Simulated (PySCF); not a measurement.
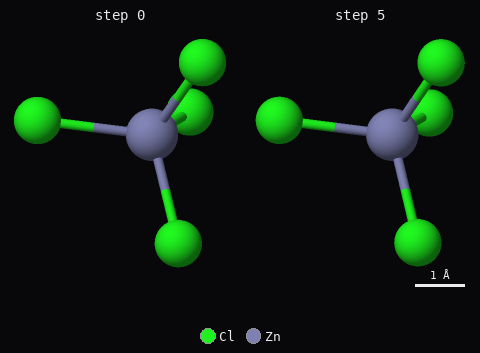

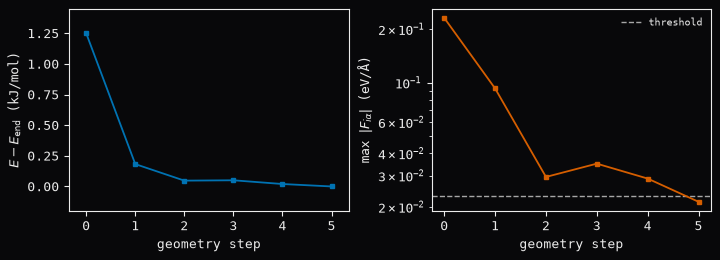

First and last geometry of a relaxation of ZnCl4 (charge −2), with the history of the run. Style: ball-and-stick. Shown at a tilt.

The start comes from GFN2-xTB.

Level of theory: PBE0-D3(BJ)/def2-SVP geometry optimisation, gas phase (PySCF). 

Did the run converge, and what did it change?

Answer. It converged. After 5 geometry steps the energy has fallen by 1.25 kJ/mol. The largest force component goes from 0.23 to 0.021 eV/Å. The largest move after the best rigid fit is that of a Cl atom, 0.039 Å. Largest moves by element: Cl 0.039 Å, Zn 0.007 Å. Some distances before and after: Cl–Zn 2.367 → 2.335 Å.

| step | E − E(0), kJ/mol | largest force component, eV/Å |
| --- | --- | --- |
| 0 | 0.00 | 0.2319 |
| 1 | -1.07 | 0.0929 |
| 2 | -1.20 | 0.0295 |
| 3 | -1.20 | 0.0351 |
| 4 | -1.23 | 0.0289 |
| 5 | -1.25 | 0.0214 |

Limits of the set-up: the basis has no diffuse functions, which an anion needs.

Timing: the PBE0-D3(BJ)/def2-SVP geometry optimisation behind this (5 atoms in its input) took 29 s of wall time on one thread (processor not recorded).
